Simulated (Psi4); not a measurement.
# SCAN/aug-cc-pVDZ (Coulomb fitting set, sweep point 1) run of NH3 (ammonia)

Aim: the vertical ionisation energy of NH3 (ammonia) at SCAN/aug-cc-pVDZ (Coulomb fitting set, sweep point 1), from 2 runs. 

The results are computed with Psi4 1.11.

## (1) The structure to begin with

NH3: 4 atoms, total charge 0, spin state singlet. As SMILES, `N`. The coordinates come from a GFN2-xTB relaxation.

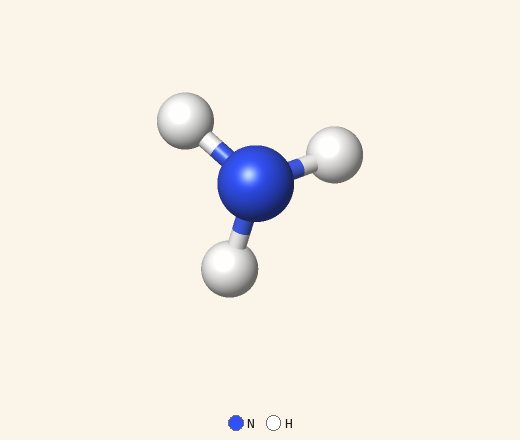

The structure, seen from a chosen angle (nitrogen blue, hydrogen white).

## (2) The energy at SCAN/aug-cc-pVDZ (Coulomb fitting set, sweep point 1)

File job.dat:

```
memory 1.6 GB

molecule system {
  0 1
  N     -0.068160     0.242830     0.108060
  H      0.491930    -0.300470     0.753380
  H     -0.891960    -0.300620    -0.118350
  H      0.468190     0.358250    -0.743090
  symmetry c1
}

set globals {
  puream               true
  scf_type             df
  dft_radial_points    99
  dft_spherical_points 590
  df_basis_scf         def2-universal-jfit
}

energy('scan/aug-cc-pVDZ')
print_variables()
```

On the command line:

```
$ psi4 -n 1 job.dat job.out
```

job.out:

```text
[...]
  Running in c1 symmetry.
[...]
  Nuclear repulsion =   11.945306870429269
[...]
  Multiplicity = 1
[...]
  Nalpha       = 5
  Nbeta        = 5
[...]
    Number of basis functions: 50
[...]
   @DF-RKS iter   1:   -56.24434398853306   -1.38675e-01   1.64975e-02 ADIIS/DIIS
[...]
   @DF-RKS iter   7:   -56.53856927503085   -6.78207e-08   4.06317e-07 DIIS
[...]
    Orbital Energies [Eh]
    ---------------------
    Doubly Occupied:
       1A    -14.152017     2A     -0.820936     3A     -0.430791
       4A     -0.430684     5A     -0.235865
[...]
  @DF-RKS Final Energy:   -56.53856927503085
   => Energetics <=
    Nuclear Repulsion Energy =             11.9453068704292686
    One-Electron Energy =                 -99.6170059618392543
    Two-Electron Energy =                  39.1254294969175618
    DFT Exchange-Correlation Energy =      -7.9922996805384150
    Empirical Dispersion Energy =           0.0000000000000000
    VV10 Nonlocal Energy =                  0.0000000000000000
    Total Energy =                        -56.5385692750308451
[...]
 Multipole Moments:
 ------------------------------------------------------------------------------------
     Multipole            Electronic (a.u.)      Nuclear  (a.u.)        Total (a.u.)
 ------------------------------------------------------------------------------------
 L = 1.  Multiply by 2.5417464519 to convert [e a0] to [Debye]
 Dipole X            :         -0.0670847            0.2102521            0.1431674
 Dipole Y            :          0.2384834           -0.7490616           -0.5105782
 Dipole Z            :          0.1062319           -0.3333310           -0.2270990
 Magnitude           :                                                    0.5768544
[...]
```

Run time: 9.3 s. Hardware: 1 thread of AMD EPYC 7B13 (Zen 3), shared host; peak memory 1.1 GiB.

## (3) The doublet cation, same level

File calc.in:

```
memory 1.6 GB

molecule molecule1 {
  1 2
  N     -0.068160     0.242830     0.108060
  H      0.491930    -0.300470     0.753380
  H     -0.891960    -0.300620    -0.118350
  H      0.468190     0.358250    -0.743090
  symmetry c1
}

set globals {
  reference            uks
  puream               true
  scf_type             df
  dft_radial_points    99
  dft_spherical_points 590
  df_basis_scf         def2-universal-jfit
  maxiter              150
}

e = energy("scan/aug-cc-pVDZ")
```

On the command line:

```
$ psi4 -i calc.in -o calc.out -n 1
```

calc.out:

```text
[...]
  Running in c1 symmetry.
[...]
  Nuclear repulsion =   11.945306870429269
[...]
  Multiplicity = 2
[...]
  Nalpha       = 5
  Nbeta        = 4
[...]
    Number of basis functions: 50
[...]
   @DF-UKS iter   1:   -56.09075544862446    1.49139e-02   7.34856e-03 DIIS/ADIIS
[...]
   @DF-UKS iter   7:   -56.14676022782442   -7.92650e-08   2.86162e-07 DIIS
[...]
   @S^2 Observed:                7.541496291E-01
[...]
    Orbital Energies [Eh]
    ---------------------
    Alpha Occupied:
       1A    -14.627994     2A     -1.253669     3A     -0.830385
       4A     -0.830271     5A     -0.728955
    Alpha Virtual:
       6A     -0.222219     7A     -0.150505     8A     -0.150454
       9A     -0.090090    10A     -0.083892    11A     -0.083853
      12A     -0.058846    13A     -0.012629    14A     -0.012622
      15A      0.013554    16A      0.029401    17A      0.029418
      18A      0.135690    19A      0.235367    20A      0.235382
      21A      0.265620    22A      0.319795    23A      0.323582
      24A      0.323673    25A      0.382302    26A      0.382435
[...]
  @DF-UKS Final Energy:   -56.14676022782442
   => Energetics <=
    Nuclear Repulsion Energy =             11.9453068704292686
    One-Electron Energy =                 -95.4728498994265493
    Two-Electron Energy =                  35.0788696532397779
    DFT Exchange-Correlation Energy =      -7.6980868520669077
    Empirical Dispersion Energy =           0.0000000000000000
    VV10 Nonlocal Energy =                  0.0000000000000000
    Total Energy =                        -56.1467602278244158
[...]
 Multipole Moments:
 ------------------------------------------------------------------------------------
     Multipole            Electronic (a.u.)      Nuclear  (a.u.)        Total (a.u.)
 ------------------------------------------------------------------------------------
 L = 1.  Multiply by 2.5417464519 to convert [e a0] to [Debye]
 Dipole X            :         -0.0871606            0.2102521            0.1230915
 Dipole Y            :          0.3106848           -0.7490616           -0.4383768
 Dipole Z            :          0.1382830           -0.3333310           -0.1950479
 Magnitude           :                                                    0.4953478
[...]
```

Run time: 14 s. Hardware: 1 thread of AMD EPYC 7B13 (Zen 3), shared host; peak memory 1.1 GiB.

## (4) Outcome

At SCAN/aug-cc-pVDZ (Coulomb fitting set, sweep point 1):

| quantity | value |
| --- | --- |
| singlet NH3: total energy | -56.53857 Eh |
| singlet NH3: dipole moment | 1.47 D |
| singlet NH3: HOMO energy | -6.42 eV |
| singlet NH3: LUMO energy | -0.01 eV |
| singlet NH3: HOMO–LUMO gap | 6.41 eV |
| doublet cation: total energy | -56.14676 Eh |
| doublet cation: HOMO energy (highest over α and β) | -19.84 eV |
| doublet cation: LUMO energy (lowest over α and β) | -14.66 eV |
| doublet cation: ⟨S²⟩ | 0.754 |
| vertical ionisation energy (to the doublet cation) | 10.662 eV |

In words: Removing an electron at fixed nuclei costs 10.66 eV (1029 kJ/mol). The negative HOMO energy of the first species, 6.42 eV, lies 4.24 eV below that difference.
